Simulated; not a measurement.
Molecular dynamics, with input and output: BSiSbH3OF (part 2 of 4)

Continued. System: BSiSbH3OF. Method: RKS B3LYP-D4/def2-SVP. It belongs to a series of runs on one base structure; here: dynamics from the highest image of the converged band.

Geometry of the input (Å):
```
F  -2.5624  -0.3986  1.0288
Sb -1.5501  0.8436  -0.0859
B  0.5310  0.8490  0.8339
Si 1.0895  -0.2152  -0.6277
O  -0.5793  -0.6403  -1.2475
H  1.0052  1.3239  1.8251
H  2.1510  -0.5115  -1.6229
H  0.0072  -1.3079  -0.1595
```

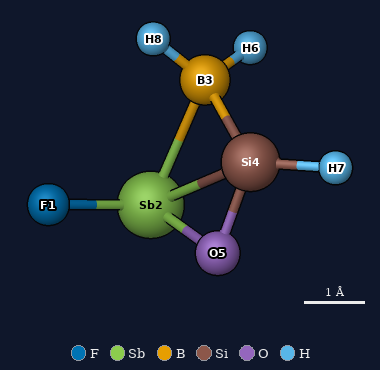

The geometry at step 150 of the log (ball-and-stick view, seen at a tilt; atoms are numbered from 1 in the order of the input).

What the program printed, continued:
```
md step   100: t =    50.00 fs  T =  1556.9 K  F+E_penalty+E_count = -19899.00095295 eV  E_kin = 1.207500 eV  conserved = -19897.79345256 eV  (34 SCF iters, 5 dispersion substeps)
md step   101: t =    50.50 fs  T =  1615.7 K  F+E_penalty+E_count = -19899.04662957 eV  E_kin = 1.253108 eV  conserved = -19897.79352155 eV  (36 SCF iters, 5 dispersion substeps)
md step   102: t =    51.00 fs  T =  1701.9 K  F+E_penalty+E_count = -19899.11356923 eV  E_kin = 1.319928 eV  conserved = -19897.79364170 eV  (36 SCF iters, 5 dispersion substeps)
md step   103: t =    51.50 fs  T =  1813.3 K  F+E_penalty+E_count = -19899.20019338 eV  E_kin = 1.406359 eV  conserved = -19897.79383439 eV  (36 SCF iters, 5 dispersion substeps)
md step   104: t =    52.00 fs  T =  1946.6 K  F+E_penalty+E_count = -19899.30385761 eV  E_kin = 1.509722 eV  conserved = -19897.79413596 eV  (36 SCF iters, 5 dispersion substeps)
md step   105: t =    52.50 fs  T =  2095.9 K  F+E_penalty+E_count = -19899.42012519 eV  E_kin = 1.625516 eV  conserved = -19897.79460942 eV  (36 SCF iters, 5 dispersion substeps)
md step   106: t =    53.00 fs  T =  2249.4 K  F+E_penalty+E_count = -19899.53991838 eV  E_kin = 1.744577 eV  conserved = -19897.79534174 eV  (37 SCF iters, 5 dispersion substeps)
md step   107: t =    53.50 fs  T =  2385.2 K  F+E_penalty+E_count = -19899.64649097 eV  E_kin = 1.849900 eV  conserved = -19897.79659096 eV  (35 SCF iters, 5 dispersion substeps)
md step   108: t =    54.00 fs  T =  2503.2 K  F+E_penalty+E_count = -19899.73950141 eV  E_kin = 1.941358 eV  conserved = -19897.79814333 eV  (35 SCF iters, 5 dispersion substeps)
md step   109: t =    54.50 fs  T =  2572.4 K  F+E_penalty+E_count = -19899.79545100 eV  E_kin = 1.995069 eV  conserved = -19897.80038249 eV  (33 SCF iters, 5 dispersion substeps)
md step   110: t =    55.00 fs  T =  2549.5 K  F+E_penalty+E_count = -19899.78018684 eV  E_kin = 1.977316 eV  conserved = -19897.80287067 eV  (36 SCF iters, 5 dispersion substeps)
md step   111: t =    55.50 fs  T =  2398.4 K  F+E_penalty+E_count = -19899.66462678 eV  E_kin = 1.860092 eV  conserved = -19897.80453526 eV  (36 SCF iters, 5 dispersion substeps)
md step   112: t =    56.00 fs  T =  2102.2 K  F+E_penalty+E_count = -19899.43366911 eV  E_kin = 1.630349 eV  conserved = -19897.80332046 eV  (36 SCF iters, 5 dispersion substeps)
md step   113: t =    56.50 fs  T =  1701.3 K  F+E_penalty+E_count = -19899.11697743 eV  E_kin = 1.319442 eV  conserved = -19897.79753540 eV  (35 SCF iters, 5 dispersion substeps)
md step   114: t =    57.00 fs  T =  1315.0 K  F+E_penalty+E_count = -19898.80894749 eV  E_kin = 1.019871 eV  conserved = -19897.78907629 eV  (36 SCF iters, 5 dispersion substeps)
md step   115: t =    57.50 fs  T =  1097.7 K  F+E_penalty+E_count = -19898.63578438 eV  E_kin = 0.851298 eV  conserved = -19897.78448677 eV  (37 SCF iters, 5 dispersion substeps)
md step   116: t =    58.00 fs  T =  1128.9 K  F+E_penalty+E_count = -19898.66369456 eV  E_kin = 0.875561 eV  conserved = -19897.78813322 eV  (37 SCF iters, 5 dispersion substeps)
md step   117: t =    58.50 fs  T =  1346.6 K  F+E_penalty+E_count = -19898.84041473 eV  E_kin = 1.044361 eV  conserved = -19897.79605361 eV  (36 SCF iters, 5 dispersion substeps)
md step   118: t =    59.00 fs  T =  1605.8 K  F+E_penalty+E_count = -19899.04711380 eV  E_kin = 1.245397 eV  conserved = -19897.80171717 eV  (35 SCF iters, 5 dispersion substeps)
md step   119: t =    59.50 fs  T =  1788.3 K  F+E_penalty+E_count = -19899.18997241 eV  E_kin = 1.386952 eV  conserved = -19897.80302012 eV  (35 SCF iters, 5 dispersion substeps)
md step   120: t =    60.00 fs  T =  1850.6 K  F+E_penalty+E_count = -19899.23670670 eV  E_kin = 1.435218 eV  conserved = -19897.80148880 eV  (35 SCF iters, 5 dispersion substeps)
md step   121: t =    60.50 fs  T =  1805.9 K  F+E_penalty+E_count = -19899.19966428 eV  E_kin = 1.400566 eV  conserved = -19897.79909877 eV  (36 SCF iters, 5 dispersion substeps)
md step   122: t =    61.00 fs  T =  1688.5 K  F+E_penalty+E_count = -19899.10647009 eV  E_kin = 1.309551 eV  conserved = -19897.79691928 eV  (36 SCF iters, 5 dispersion substeps)
md step   123: t =    61.50 fs  T =  1534.7 K  F+E_penalty+E_count = -19898.98559296 eV  E_kin = 1.190281 eV  conserved = -19897.79531149 eV  (36 SCF iters, 5 dispersion substeps)
md step   124: t =    62.00 fs  T =  1375.8 K  F+E_penalty+E_count = -19898.86132836 eV  E_kin = 1.067035 eV  conserved = -19897.79429313 eV  (37 SCF iters, 5 dispersion substeps)
md step   125: t =    62.50 fs  T =  1235.8 K  F+E_penalty+E_count = -19898.75217042 eV  E_kin = 0.958454 eV  conserved = -19897.79371616 eV  (35 SCF iters, 5 dispersion substeps)
md step   126: t =    63.00 fs  T =  1121.6 K  F+E_penalty+E_count = -19898.66321855 eV  E_kin = 0.869879 eV  conserved = -19897.79333911 eV  (36 SCF iters, 5 dispersion substeps)
md step   127: t =    63.50 fs  T =  1031.8 K  F+E_penalty+E_count = -19898.59331808 eV  E_kin = 0.800198 eV  conserved = -19897.79311973 eV  (36 SCF iters, 5 dispersion substeps)
md step   128: t =    64.00 fs  T =   973.9 K  F+E_penalty+E_count = -19898.54835603 eV  E_kin = 0.755345 eV  conserved = -19897.79301114 eV  (32 SCF iters, 5 dispersion substeps)
md step   129: t =    64.50 fs  T =   952.7 K  F+E_penalty+E_count = -19898.53180913 eV  E_kin = 0.738852 eV  conserved = -19897.79295680 eV  (36 SCF iters, 5 dispersion substeps)
md step   130: t =    65.00 fs  T =   969.8 K  F+E_penalty+E_count = -19898.54504162 eV  E_kin = 0.752115 eV  conserved = -19897.79292698 eV  (36 SCF iters, 5 dispersion substeps)
md step   131: t =    65.50 fs  T =  1026.1 K  F+E_penalty+E_count = -19898.58870157 eV  E_kin = 0.795791 eV  conserved = -19897.79291030 eV  (36 SCF iters, 5 dispersion substeps)
md step   132: t =    66.00 fs  T =  1122.1 K  F+E_penalty+E_count = -19898.66312886 eV  E_kin = 0.870220 eV  conserved = -19897.79290892 eV  (36 SCF iters, 5 dispersion substeps)
md step   133: t =    66.50 fs  T =  1257.7 K  F+E_penalty+E_count = -19898.76837286 eV  E_kin = 0.975439 eV  conserved = -19897.79293395 eV  (35 SCF iters, 5 dispersion substeps)
md step   134: t =    67.00 fs  T =  1432.5 K  F+E_penalty+E_count = -19898.90402673 eV  E_kin = 1.111021 eV  conserved = -19897.79300563 eV  (35 SCF iters, 5 dispersion substeps)
md step   135: t =    67.50 fs  T =  1644.9 K  F+E_penalty+E_count = -19899.06889031 eV  E_kin = 1.275733 eV  conserved = -19897.79315753 eV  (35 SCF iters, 5 dispersion substeps)
md step   136: t =    68.00 fs  T =  1891.3 K  F+E_penalty+E_count = -19899.26027092 eV  E_kin = 1.466826 eV  conserved = -19897.79344538 eV  (35 SCF iters, 5 dispersion substeps)
md step   137: t =    68.50 fs  T =  2164.0 K  F+E_penalty+E_count = -19899.47223267 eV  E_kin = 1.678278 eV  conserved = -19897.79395470 eV  (34 SCF iters, 5 dispersion substeps)
md step   138: t =    69.00 fs  T =  2449.4 K  F+E_penalty+E_count = -19899.69437530 eV  E_kin = 1.899639 eV  conserved = -19897.79473680 eV  (34 SCF iters, 5 dispersion substeps)
md step   139: t =    69.50 fs  T =  2740.3 K  F+E_penalty+E_count = -19899.92113922 eV  E_kin = 2.125292 eV  conserved = -19897.79584742 eV  (34 SCF iters, 5 dispersion substeps)
md step   140: t =    70.00 fs  T =  3020.5 K  F+E_penalty+E_count = -19900.14001622 eV  E_kin = 2.342552 eV  conserved = -19897.79746373 eV  (34 SCF iters, 5 dispersion substeps)
md step   141: t =    70.50 fs  T =  3256.1 K  F+E_penalty+E_count = -19900.32471945 eV  E_kin = 2.525265 eV  conserved = -19897.79945483 eV  (34 SCF iters, 5 dispersion substeps)
md step   142: t =    71.00 fs  T =  3411.6 K  F+E_penalty+E_count = -19900.44713251 eV  E_kin = 2.645927 eV  conserved = -19897.80120519 eV  (34 SCF iters, 5 dispersion substeps)
md step   143: t =    71.50 fs  T =  3461.5 K  F+E_penalty+E_count = -19900.48606732 eV  E_kin = 2.684573 eV  conserved = -19897.80149397 eV  (35 SCF iters, 5 dispersion substeps)
md step   144: t =    72.00 fs  T =  3408.8 K  F+E_penalty+E_count = -19900.44266824 eV  E_kin = 2.643735 eV  conserved = -19897.79893316 eV  (34 SCF iters, 5 dispersion substeps)
md step   145: t =    72.50 fs  T =  3306.5 K  F+E_penalty+E_count = -19900.35811538 eV  E_kin = 2.564416 eV  conserved = -19897.79369973 eV  (34 SCF iters, 5 dispersion substeps)
md step   146: t =    73.00 fs  T =  3247.7 K  F+E_penalty+E_count = -19900.30798057 eV  E_kin = 2.518775 eV  conserved = -19897.78920507 eV  (34 SCF iters, 5 dispersion substeps)
md step   147: t =    73.50 fs  T =  3306.7 K  F+E_penalty+E_count = -19900.35426414 eV  E_kin = 2.564551 eV  conserved = -19897.78971338 eV  (31 SCF iters, 5 dispersion substeps)
md step   148: t =    74.00 fs  T =  3474.8 K  F+E_penalty+E_count = -19900.48990999 eV  E_kin = 2.694916 eV  conserved = -19897.79499371 eV  (33 SCF iters, 5 dispersion substeps)
md step   149: t =    74.50 fs  T =  3663.9 K  F+E_penalty+E_count = -19900.64214669 eV  E_kin = 2.841609 eV  conserved = -19897.80053778 eV  (33 SCF iters, 5 dispersion substeps)
md step   150: t =    75.00 fs  T =  3776.1 K  F+E_penalty+E_count = -19900.73159621 eV  E_kin = 2.928561 eV  conserved = -19897.80303516 eV  (33 SCF iters, 5 dispersion substeps)
md step   151: t =    75.50 fs  T =  3760.4 K  F+E_penalty+E_count = -19900.71891917 eV  E_kin = 2.916402 eV  conserved = -19897.80251716 eV  (33 SCF iters, 5 dispersion substeps)
md step   152: t =    76.00 fs  T =  3619.1 K  F+E_penalty+E_count = -19900.60735097 eV  E_kin = 2.806823 eV  conserved = -19897.80052771 eV  (34 SCF iters, 5 dispersion substeps)
md step   153: t =    76.50 fs  T =  3382.7 K  F+E_penalty+E_count = -19900.42178527 eV  E_kin = 2.623457 eV  conserved = -19897.79832795 eV  (34 SCF iters, 5 dispersion substeps)
md step   154: t =    77.00 fs  T =  3091.2 K  F+E_penalty+E_count = -19900.19399631 eV  E_kin = 2.397439 eV  conserved = -19897.79655776 eV  (34 SCF iters, 5 dispersion substeps)
md step   155: t =    77.50 fs  T =  2781.4 K  F+E_penalty+E_count = -19899.95240474 eV  E_kin = 2.157158 eV  conserved = -19897.79524711 eV  (34 SCF iters, 5 dispersion substeps)
md step   156: t =    78.00 fs  T =  2467.1 K  F+E_penalty+E_count = -19899.70768358 eV  E_kin = 1.913368 eV  conserved = -19897.79431600 eV  (34 SCF iters, 5 dispersion substeps)
md step   157: t =    78.50 fs  T =  2164.7 K  F+E_penalty+E_count = -19899.47259251 eV  E_kin = 1.678880 eV  conserved = -19897.79371230 eV  (34 SCF iters, 5 dispersion substeps)
md step   158: t =    79.00 fs  T =  1889.9 K  F+E_penalty+E_count = -19899.25903459 eV  E_kin = 1.465708 eV  conserved = -19897.79332699 eV  (34 SCF iters, 5 dispersion substeps)
md step   159: t =    79.50 fs  T =  1650.8 K  F+E_penalty+E_count = -19899.07340718 eV  E_kin = 1.280329 eV  conserved = -19897.79307798 eV  (35 SCF iters, 5 dispersion substeps)
md step   160: t =    80.00 fs  T =  1452.7 K  F+E_penalty+E_count = -19898.91953819 eV  E_kin = 1.126622 eV  conserved = -19897.79291581 eV  (34 SCF iters, 5 dispersion substeps)
md step   161: t =    80.50 fs  T =  1298.5 K  F+E_penalty+E_count = -19898.79987903 eV  E_kin = 1.007066 eV  conserved = -19897.79281292 eV  (35 SCF iters, 5 dispersion substeps)
md step   162: t =    81.00 fs  T =  1190.4 K  F+E_penalty+E_count = -19898.71597703 eV  E_kin = 0.923222 eV  conserved = -19897.79275516 eV  (35 SCF iters, 5 dispersion substeps)
md step   163: t =    81.50 fs  T =  1129.4 K  F+E_penalty+E_count = -19898.66868658 eV  E_kin = 0.875949 eV  conserved = -19897.79273782 eV  (35 SCF iters, 5 dispersion substeps)
md step   164: t =    82.00 fs  T =  1115.9 K  F+E_penalty+E_count = -19898.65823503 eV  E_kin = 0.865471 eV  conserved = -19897.79276448 eV  (36 SCF iters, 5 dispersion substeps)
md step   165: t =    82.50 fs  T =  1149.3 K  F+E_penalty+E_count = -19898.68416868 eV  E_kin = 0.891320 eV  conserved = -19897.79284903 eV  (35 SCF iters, 5 dispersion substeps)
md step   166: t =    83.00 fs  T =  1227.7 K  F+E_penalty+E_count = -19898.74514358 eV  E_kin = 0.952123 eV  conserved = -19897.79302084 eV  (32 SCF iters, 5 dispersion substeps)
md step   167: t =    83.50 fs  T =  1347.5 K  F+E_penalty+E_count = -19898.83842081 eV  E_kin = 1.045085 eV  conserved = -19897.79333620 eV  (35 SCF iters, 5 dispersion substeps)
md step   168: t =    84.00 fs  T =  1501.6 K  F+E_penalty+E_count = -19898.95850654 eV  E_kin = 1.164607 eV  conserved = -19897.79389961 eV  (36 SCF iters, 5 dispersion substeps)
md step   169: t =    84.50 fs  T =  1674.7 K  F+E_penalty+E_count = -19899.09368821 eV  E_kin = 1.298830 eV  conserved = -19897.79485813 eV  (35 SCF iters, 5 dispersion substeps)
md step   170: t =    85.00 fs  T =  1851.2 K  F+E_penalty+E_count = -19899.23209016 eV  E_kin = 1.435739 eV  conserved = -19897.79635158 eV  (35 SCF iters, 5 dispersion substeps)
md step   171: t =    85.50 fs  T =  2013.5 K  F+E_penalty+E_count = -19899.36029972 eV  E_kin = 1.561607 eV  conserved = -19897.79869235 eV  (35 SCF iters, 5 dispersion substeps)
md step   172: t =    86.00 fs  T =  2114.0 K  F+E_penalty+E_count = -19899.44152662 eV  E_kin = 1.639517 eV  conserved = -19897.80200981 eV  (35 SCF iters, 5 dispersion substeps)
md step   173: t =    86.50 fs  T =  2097.4 K  F+E_penalty+E_count = -19899.43250393 eV  E_kin = 1.626689 eV  conserved = -19897.80581542 eV  (35 SCF iters, 5 dispersion substeps)
md step   174: t =    87.00 fs  T =  1909.1 K  F+E_penalty+E_count = -19899.28880247 eV  E_kin = 1.480599 eV  conserved = -19897.80820339 eV  (35 SCF iters, 5 dispersion substeps)
md step   175: t =    87.50 fs  T =  1532.5 K  F+E_penalty+E_count = -19898.99410414 eV  E_kin = 1.188523 eV  conserved = -19897.80558108 eV  (35 SCF iters, 5 dispersion substeps)
md step   176: t =    88.00 fs  T =  1053.0 K  F+E_penalty+E_count = -19898.61218001 eV  E_kin = 0.816667 eV  conserved = -19897.79551288 eV  (35 SCF iters, 5 dispersion substeps)
md step   177: t =    88.50 fs  T =   679.8 K  F+E_penalty+E_count = -19898.31054246 eV  E_kin = 0.527192 eV  conserved = -19897.78335023 eV  (34 SCF iters, 5 dispersion substeps)
md step   178: t =    89.00 fs  T =   632.6 K  F+E_penalty+E_count = -19898.27191380 eV  E_kin = 0.490587 eV  conserved = -19897.78132705 eV  (34 SCF iters, 5 dispersion substeps)
md step   179: t =    89.50 fs  T =   946.3 K  F+E_penalty+E_count = -19898.52570823 eV  E_kin = 0.733948 eV  conserved = -19897.79175999 eV  (34 SCF iters, 5 dispersion substeps)
md step   180: t =    90.00 fs  T =  1436.9 K  F+E_penalty+E_count = -19898.91767608 eV  E_kin = 1.114427 eV  conserved = -19897.80324932 eV  (34 SCF iters, 5 dispersion substeps)
md step   181: t =    90.50 fs  T =  1877.3 K  F+E_penalty+E_count = -19899.26376146 eV  E_kin = 1.455953 eV  conserved = -19897.80780820 eV  (34 SCF iters, 5 dispersion substeps)
md step   182: t =    91.00 fs  T =  2147.6 K  F+E_penalty+E_count = -19899.47210332 eV  E_kin = 1.665612 eV  conserved = -19897.80649126 eV  (33 SCF iters, 5 dispersion substeps)
md step   183: t =    91.50 fs  T =  2241.3 K  F+E_penalty+E_count = -19899.54125175 eV  E_kin = 1.738231 eV  conserved = -19897.80302053 eV  (34 SCF iters, 5 dispersion substeps)
md step   184: t =    92.00 fs  T =  2204.9 K  F+E_penalty+E_count = -19899.50979378 eV  E_kin = 1.710035 eV  conserved = -19897.79975870 eV  (35 SCF iters, 5 dispersion substeps)
md step   185: t =    92.50 fs  T =  2089.3 K  F+E_penalty+E_count = -19899.41774747 eV  E_kin = 1.620377 eV  conserved = -19897.79737089 eV  (31 SCF iters, 5 dispersion substeps)
md step   186: t =    93.00 fs  T =  1940.9 K  F+E_penalty+E_count = -19899.30116388 eV  E_kin = 1.505299 eV  conserved = -19897.79586470 eV  (35 SCF iters, 5 dispersion substeps)
md step   187: t =    93.50 fs  T =  1781.5 K  F+E_penalty+E_count = -19899.17651233 eV  E_kin = 1.381649 eV  conserved = -19897.79486341 eV  (35 SCF iters, 5 dispersion substeps)
md step   188: t =    94.00 fs  T =  1623.2 K  F+E_penalty+E_count = -19899.05314081 eV  E_kin = 1.258910 eV  conserved = -19897.79423043 eV  (35 SCF iters, 5 dispersion substeps)
md step   189: t =    94.50 fs  T =  1483.0 K  F+E_penalty+E_count = -19898.94397956 eV  E_kin = 1.150156 eV  conserved = -19897.79382393 eV  (34 SCF iters, 5 dispersion substeps)
md step   190: t =    95.00 fs  T =  1370.1 K  F+E_penalty+E_count = -19898.85610519 eV  E_kin = 1.062563 eV  conserved = -19897.79354182 eV  (35 SCF iters, 5 dispersion substeps)
md step   191: t =    95.50 fs  T =  1290.2 K  F+E_penalty+E_count = -19898.79395682 eV  E_kin = 1.000625 eV  conserved = -19897.79333227 eV  (35 SCF iters, 5 dispersion substeps)
md step   192: t =    96.00 fs  T =  1247.7 K  F+E_penalty+E_count = -19898.76080542 eV  E_kin = 0.967634 eV  conserved = -19897.79317114 eV  (34 SCF iters, 5 dispersion substeps)
md step   193: t =    96.50 fs  T =  1245.7 K  F+E_penalty+E_count = -19898.75918874 eV  E_kin = 0.966139 eV  conserved = -19897.79304974 eV  (34 SCF iters, 5 dispersion substeps)
md step   194: t =    97.00 fs  T =  1286.9 K  F+E_penalty+E_count = -19898.79104252 eV  E_kin = 0.998074 eV  conserved = -19897.79296867 eV  (34 SCF iters, 5 dispersion substeps)
md step   195: t =    97.50 fs  T =  1372.9 K  F+E_penalty+E_count = -19898.85768660 eV  E_kin = 1.064749 eV  conserved = -19897.79293756 eV  (34 SCF iters, 5 dispersion substeps)
md step   196: t =    98.00 fs  T =  1504.3 K  F+E_penalty+E_count = -19898.95968160 eV  E_kin = 1.166704 eV  conserved = -19897.79297799 eV  (34 SCF iters, 5 dispersion substeps)
md step   197: t =    98.50 fs  T =  1680.6 K  F+E_penalty+E_count = -19899.09650713 eV  E_kin = 1.303379 eV  conserved = -19897.79312787 eV  (34 SCF iters, 5 dispersion substeps)
md step   198: t =    99.00 fs  T =  1898.6 K  F+E_penalty+E_count = -19899.26592101 eV  E_kin = 1.472470 eV  conserved = -19897.79345119 eV  (34 SCF iters, 5 dispersion substeps)
md step   199: t =    99.50 fs  T =  2151.2 K  F+E_penalty+E_count = -19899.46246255 eV  E_kin = 1.668411 eV  conserved = -19897.79405117 eV  (34 SCF iters, 5 dispersion substeps)
these checks for a lower state are left out or cut short: starts, cluster_reference, orbital_swaps, neighbouring_geometries, increment
1137 factors; integrals over basis functions are off by at most 9.3e-4 eV
mean field -19899.25932659 eV, -731.2842920498 hartree, gradient 1.2e-5 eV, S^2 0.000000; 0 other end points of the search recorded, 0 dependent functions left out
the calculation of the forces begins
reference -19899.25957703 eV, -731.2843012534 hartree; 31, 31 occupied and 70, 70 virtual orbitals, 1137 factors
1137 factors; integrals over basis functions are off by at most 9.3e-4 eV
mean field evaluation 1632: about -19899.2593 eV, gradient 2.7e-5 eV
mean field -19899.25932659 eV, -731.2842920498 hartree, gradient 1.2e-5 eV, S^2 0.000000; 1 other end points of the search recorded, 0 dependent functions left out
the calculation of the forces begins
reference -19899.25957703 eV, -731.2843012534 hartree; 31, 31 occupied and 70, 70 virtual orbitals, 1137 factors
md step   200: t =   100.00 fs  T =  2423.0 K  F+E_penalty+E_count = -19899.67422295 eV  E_kin = 1.879169 eV  conserved = -19897.79505381 eV  (30 SCF iters, 5 dispersion substeps)
```

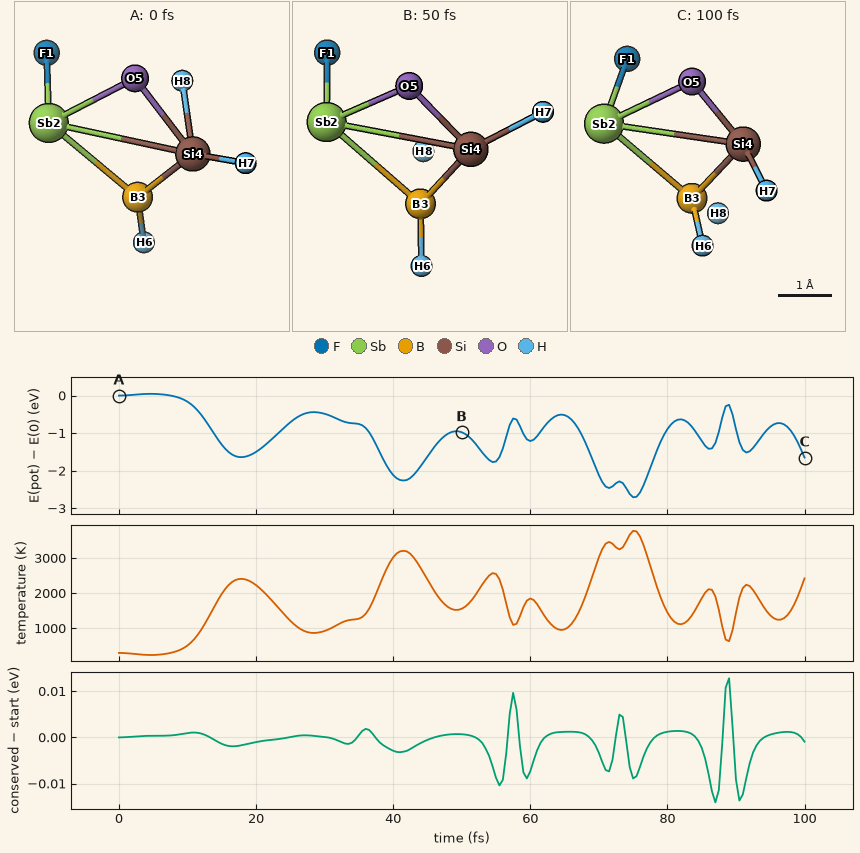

Frames of the molecular dynamics (ball-and-stick, seen at a tilt) above the curves, on which the letters mark them. The trajectory kept here has 201 frames over 100 fs. The temperature starts at 300 K, ranges from 240 to 3776 K and averages 1922 K over the second half. The potential energy ends 1.647 eV below its first value. The conserved quantity stays within 0.027 eV. After an unweighted best fit of the last frame on the first, the root-mean-square displacement is 1.12 Å, and H8 has moved furthest (2.40 Å).

Run time: the B3LYP-D4/def2-SVP dynamics run behind this (8 atoms in its input) took 4.2 min (wall time) on 2 threads of AMD EPYC 9R45 (Zen 5), with a peak memory of 0.25 GiB. Command: `dft run input.yaml --threads 2 --pin off --max-ram 3072MiB --backend cpu --events-out ev --progress --plain --runs-dir out`. The host was shared, and the program was a development build.
